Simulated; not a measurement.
## A ladder of methods for BSiH2Cl (SMILES B[Si]Cl)

BSiH2Cl: 5 atoms, total charge 0, spin state triplet. SMILES: `B[Si]Cl`. The shape is that of a GFN2-xTB optimisation.

```xyz
5

B    -0.6741    0.3680   -0.3025
Si    0.3346   -1.0819    0.3575
Cl    2.3114   -0.9303    0.9615
H    -0.1845    1.4312   -0.3874
H    -1.7874    0.2130   -0.6291
```

Each level gives the energy change with the B1–Si2 bond stretched from 1.886 to 3.771 Å (eV). The values are calculated.

```
           level                    kind  program  value (eV)  CPU time (all runs)
      UHF/STO-3G            Hartree–Fock  unnamed        2.78               0.57 s
 U-revPBE/STO-3G                     GGA  unnamed        3.84                5.7 s
    UBLYP/STO-3G                     GGA  unnamed        3.68                5.9 s
 U-r2SCAN/STO-3G                meta-GGA  unnamed        3.92                 17 s
U-r2SCAN0/STO-3G         hybrid meta-GGA  unnamed        3.77                 16 s
  U-wB97X/STO-3G  range-separated hybrid  unnamed        3.73                 40 s
  UB2PLYP/STO-3G           double hybrid  unnamed        3.42                7.3 s
  RPA@PBE/STO-3G                     RPA  unnamed        3.19                6.9 s
     UMP2/STO-3G     perturbation theory  unnamed        3.13                0.6 s
 UBCCD(T)/STO-3G   coupled cluster or CI  unnamed        3.21                1.2 s
```

The first shape isn't each level's own minimum. The values span 2.78 to 3.92 eV. All rows use very small basis sets, so none should be taken for the real molecule's value. In so small a basis fixed costs decide the times, and correlated methods can beat functionals. CPU times are rough (shared hosts).

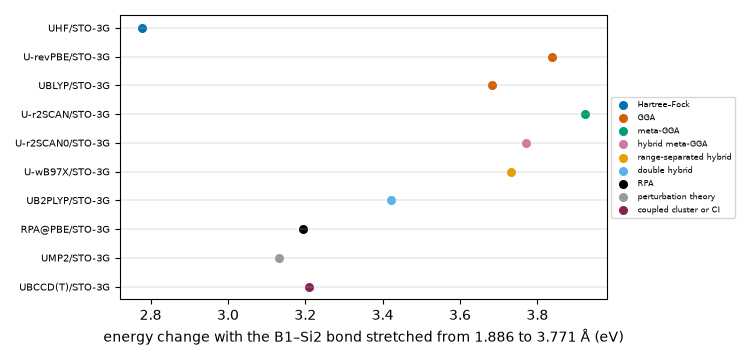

The values of the table, level by level.

Time and hardware: 20 timed runs behind this (inputs of 5 atoms) took 0.24 to 27 s of wall time each (median 3.3 s), on one thread of Arm Neoverse V1. Launch command of the longest: `dft run in.yaml --threads 1 --pin off --max-ram 2610MiB --events-out events.jsonl --progress --plain --runs-dir runs`. The machines were shared with other jobs. The program was a development build.
